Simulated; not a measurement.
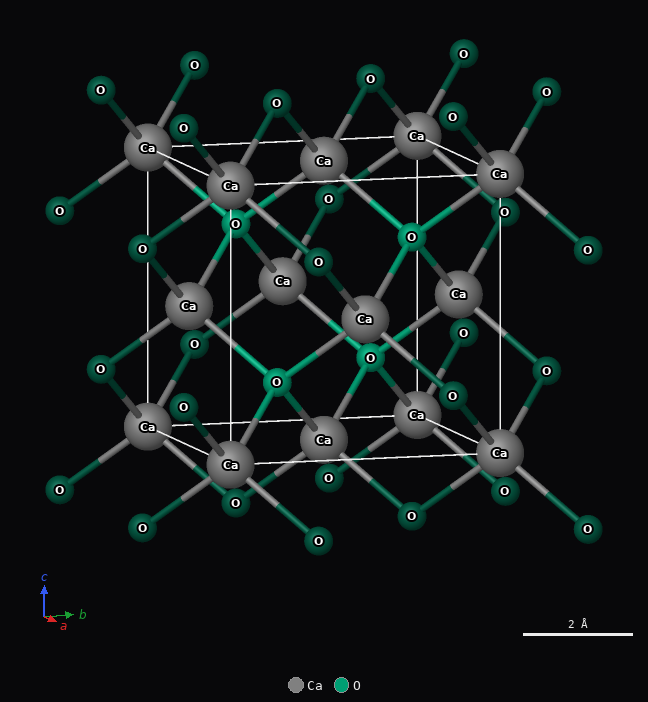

**Figure 1.** The input geometry (ball-and-stick view of the cell 4 times as large as that of the calculation, set on its symmetry axes, seen slightly off an axis; neighbours outside the cell are drawn fainter). An atom can appear more than once, as a periodic image. Near neighbours in the periodic cell (some may lie outside the picture): Ca has 4 O at 2.24 Å; O has 4 Ca at 2.24 Å.

# CaO: single-point calculation

System: CaO (F-43m, 2 atoms in the cell).
Method: DFT PBEsol, scalar-relativistic, plane waves, PAW, no spin polarisation.

The structure was built on a prototype by a generator; it need not be a known phase. It belongs to a series of runs on one base structure; here: formal polarisation by the Berry phase.

**Input**
```yaml
crystal:
  lattice:
    - [0.0, 2.5898275267, 2.5898275267]
    - [2.5898275267, 0.0, 2.5898275267]
    - [2.5898275267, 2.5898275267, 0.0]
  atoms:
    - { symbol: Ca, position: [0.0, 0.0, 0.0] }
    - { symbol: O, position: [0.25, 0.25, 0.25] }
basis:
  ecutwfc: 420
  ecutrho_ratio: 4
kpoints:
  mp_grid: { grid: [12, 12, 12] }
hamiltonian:
  xc: pbesol
scf:
  occupations: { method: fixed }
  convergence: { dr2_threshold: 1.0e-11 }
output:
  forces: true
  stress: true
  eigenvalues: true
  polarization: {}
```

Machine: 4 threads of Arm Neoverse V2, 24 GiB of memory available, shared host.

Launched with:
```bash
dft run input.yaml --threads 4 --pin off --max-ram 9216MiB --backend cpu --events-out ev --progress --plain --runs-dir out
```

**Output**
```
Engine: dft, aarch64-unknown-linux-gnu
Pseudopotentials: kind: paw
Pseudopotential: Ca, paw, valence charge 10, recommended cutoff 420 eV (normal), Ca.paw
Pseudopotential: O, paw, valence charge 6, recommended cutoff 420 eV (normal), O.paw
Functional definition: PBEsol
  exchange = pbesol_x
  correlation = pbesol_c
Crystal: 2 atoms, lattice volume = 34.741 Å³
Basis set: ecut = 420 eV, 645 PW (Γ), exchange–correlation on 50×50×50 points (8 copies of the dense FFT grid, shifted against one another)
Bands: 12, of which v1, the nominal top of the filled ones, is band 8 counted from 1 (7 counted from 0)
Symmetry: 24 space group operations
Space group: F-43m (ITA 216), of the structure as read, at distance tolerance 3.3e-5 Å
k-points: 72 of 1728 (time reversal used)
Non-local potential: Ca, projectors of the file, l = 0: 3, l = 1: 2, l = 2: 2
Non-local potential: O, projectors of the file, l = 0: 2, l = 1: 2, l = 2: 1
PAW form: soft (Blöchl's): semilocal exchange-correlation on the pseudo side does not see the compensation charge
PAW frozen core: Ca, regenerated for the run's functional, and the local potential with it (the file was generated under x = pbe(κ = 0.804, μ = 0.2195149727645171), c = pbe(β = 0.06672455060314922))
PAW frozen core: O, regenerated for the run's functional, and the local potential with it (the file was generated under x = pbe(κ = 0.804, μ = 0.2195149727645171), c = pbe(β = 0.06672455060314922))
PAW one-centre angular grid: Ca, 110 points (default); XC on 64 Gauss nodes
PAW one-centre angular grid: O, 110 points (default); XC on 64 Gauss nodes
Initial density: superposition of atomic densities (neutral atoms: chi_scale 0, normalization atom), corrected by the library's trained network
Initial wavefunctions: pseudopotential atomic-orbital guess
Functional: x = pbesol(κ = 0.804, μ = 0.12345679012345678), c = pbesol(β = 0.046)
SCF iter   1: F=—  HF=-2357.667712 eV  |F-HF|=—  |Δ(HF+E_count)|=         —  Δρ=1.26e-2  dr2=5.07e-2  ethr=1.77e-3  ⟨swp⟩=4.7  Hψ=5104  notcnv=0  defer=56
preconditioner: auto → none  [insulator: Δε(μ)=3.082 eV  Ē_g=17.404 eV  n_scr=8 (ndim 8)  ℏωp=23.6 eV  f_vac=0.063  ε∞_Penn≈2.8]
SCF iter   2: F=—  HF=-2357.664424 eV  |F-HF|=—  |Δ(HF+E_count)|=   3.29e-3  Δρ=1.13e-2  dr2=3.97e-2  ethr=3.17e-4  ⟨swp⟩=2.0  Hψ=1874  notcnv=0  defer=131
SCF iter   3: F=—  HF=-2357.655239 eV  |F-HF|=—  |Δ(HF+E_count)|=   9.18e-3  Δρ=9.50e-4  dr2=2.28e-4  ethr=2.48e-4  ⟨swp⟩=2.0  Hψ=1237  notcnv=0  defer=136
SCF iter   4: F=—  HF=-2357.655307 eV  |F-HF|=—  |Δ(HF+E_count)|=   6.76e-5  Δρ=2.51e-4  dr2=6.78e-6  ethr=1.43e-6  ⟨swp⟩=2.0  Hψ=1461  notcnv=0  defer=137
SCF iter   5: F=—  HF=-2357.655306 eV  |F-HF|=—  |Δ(HF+E_count)|=   9.13e-7  Δρ=6.42e-5  dr2=1.23e-6  ethr=4.24e-8  ⟨swp⟩=2.9  Hψ=1488  notcnv=0  defer=12
SCF iter   6: F=—  HF=-2357.655306 eV  |F-HF|=—  |Δ(HF+E_count)|=   1.29e-7  Δρ=7.14e-6  dr2=1.14e-8  ethr=7.67e-9  ⟨swp⟩=2.0  Hψ=1080  notcnv=0  defer=2
SCF iter   7: F=—  HF=-2357.655306 eV  |F-HF|=—  |Δ(HF+E_count)|=   1.55e-8  Δρ=4.19e-7  dr2=3.85e-11  ethr=7.13e-11  ⟨swp⟩=2.4  Hψ=1294  notcnv=0  defer=2
SCF iter   8: F=-2357.655306 eV  HF=-2357.655306 eV  |F-HF|=9.09e-13  |Δ(HF+E_count)|=  1.15e-10  Δρ=8.14e-8  dr2=2.23e-12  ethr=1.00e-12  ⟨swp⟩=7.3  Hψ=5231  notcnv=0
SCF 1 converged in 8 iterations: F = -2357.655306 eV  dr2 = 2.23e-12
  greatest PAW one-centre occupation: 0.996 electrons in one spin orbital (limit 2), on the Ca atom at site 0 (counted from 0), in its partial waves of l = 0
```

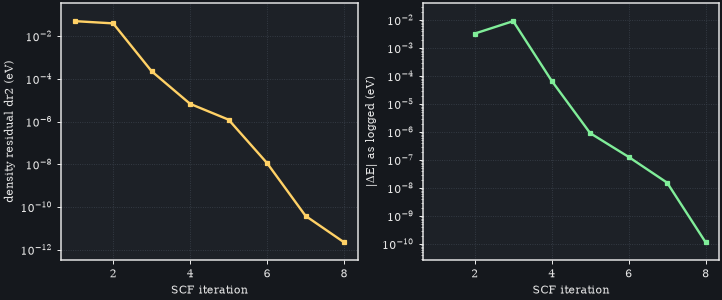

**Figure 2.** Convergence of the self-consistent field: density residual dr2 and size of the energy change against the SCF iteration. The residual falls at every step.

```
NSCF: frozen V_eff on 75 k-points
SCF converged after 8 iterations
Free energy (F): -2357.655306 eV
Harris-Foulkes:  -2357.655306 eV  (|F-HF|=9.09e-13)
Internal energy: -2357.655306 eV  (E = F + TS)
E sigma→0 (E₀):  -2357.655306 eV
Fermi energy:    4.697378 eV
--- Per-component energies (eV) ---
  E_band       = -138.935366
  E_kinetic    = 455.165338
  E_local      = -1111.671758  (includes V_loc(G=0)·N_el)
  E_nonlocal   = 113.072969
  E_hartree    = 385.341544
  E_xc         = -210.154288
  E_vxc        = -265.763709  (∫ρ·V_xc dr)
  E_paw        = -989.066113  (= ΣΔE_a)
  E_vpaw       = -100.423645  (= ΣTr[D̂ρ^β])
  E_aug_tail   = 0.002370  (compensation charges beyond the density's cutoff)
  E_ewald      = -1000.499450
  E_core_change = 0.154082  (= ΣΔE_core)
  E_smearing   = -0.000000  (= −TS)
  E_closure    = 0.000000  (closes the sum)
  Σ components = -2357.655306   (vs F -2357.655306, Δ=0.00e0)
--- Forces (eV/Å), atoms counted from 1 ---
  atom   1  Ca     0.00000000    -0.00000000    -0.00000000
  atom   2  O     -0.00000000     0.00000000    -0.00000000
  max |Σ_I F_I| component: 1.67e-16 eV/Å
--- Stress (GPa, compression-positive) ---
       -0.002022      -0.000000      -0.000000
        0.000000      -0.002022       0.000000
       -0.000000       0.000000      -0.002022
  P = ⅓ Tr σ = -0.0020 GPa (-0.020 kbar)
--- Band table (eV; the first three rows and the last of 72) ---
  k-point 0: bands = ["-32.1444", "-13.1645", "-13.1645", "-13.1645", "-10.0215", "4.0325", "4.0325", "4.0325", "7.9628", "12.7600", "12.7600", "14.4486"]
  k-point 1: bands = ["-32.1410", "-13.2291", "-13.1685", "-13.1685", "-9.9585", "3.9409", "4.0530", "4.0530", "8.2262", "12.6647", "12.6647", "14.3353"]
  k-point 2: bands = ["-32.1316", "-13.3933", "-13.1793", "-13.1793", "-9.8007", "3.7641", "4.1090", "4.1090", "8.8808", "12.4909", "12.4909", "14.0584"]
  k-point 71: bands = ["-32.0761", "-13.9493", "-13.4060", "-13.3223", "-9.0711", "3.8102", "4.1036", "4.6974", "9.6058", "11.1370", "13.3494", "14.0829"]
--- Formal polarisation (Berry phase): one branch of a lattice of values; only differences between neighbouring runs are physical ---
  axis  mesh            electronic          ionic      p = total  spread (rad)  least overlap  resolved gap  δp at fixed H ≤   (phases in cycles; p mod 2; gap in eV; gap and δp judge the states as solved, not the mesh's step, its correction or the SCF's stop)
  b1    12×12×12        0.00000000     1.50000000     1.50000000      0.273049         0.9772        3.9303           8.0e-7
  b2    12×12×12       -0.00000000     1.50000000     1.50000000      0.273049         0.9772        3.9303           8.0e-7
  b3    12×12×12       -0.00000000     1.50000000     1.50000000      0.273049         0.9772        3.9303           8.0e-7
  quantum along a1:   0.21084986 e/Å² =   337.818716 µC/cm²
  quantum along a2:   0.21084986 e/Å² =   337.818716 µC/cm²
  quantum along a3:   0.21084986 e/Å² =   337.818716 µC/cm²
  P = (  0.22364005,   0.22364005,   0.22364005) e/Å² = (  358.310857,   358.310857,   358.310857) µC/cm²  (mod the quanta)
```

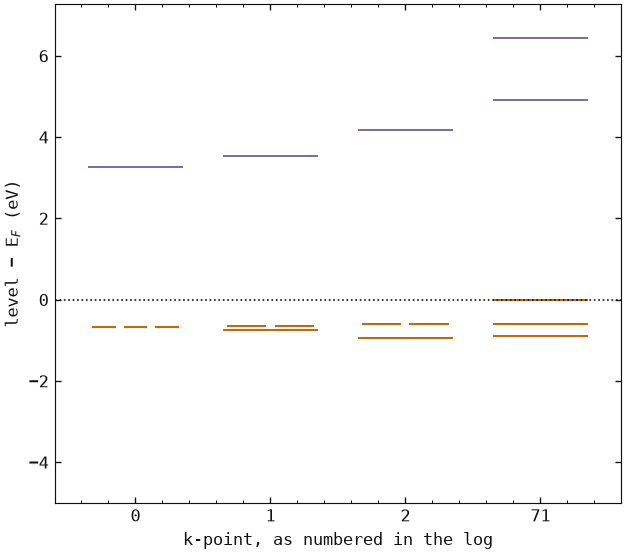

**Figure 3.** Kohn–Sham levels near the Fermi level (dotted) at the few k-points that the log prints; levels within 0.02 eV of each other stand side by side. Among these points the highest filled and lowest empty levels are 3.27 eV apart, which is the gap on the mesh.

**Summary**

- outcome: converged
- space group (tolerance 0.01 Å): F-43m (216)
- electrons treated: 16
- free energy: −2357.6553 eV
- Fermi energy: 4.697 eV
- gap on the k-point mesh: 3.27 eV
- pressure: 0.00 GPa
- largest force (length of the vector): under 0.001 eV/Å
- wall time: 2.5 s (CPU time 8.6 s)
- peak memory: 0.48 GiB
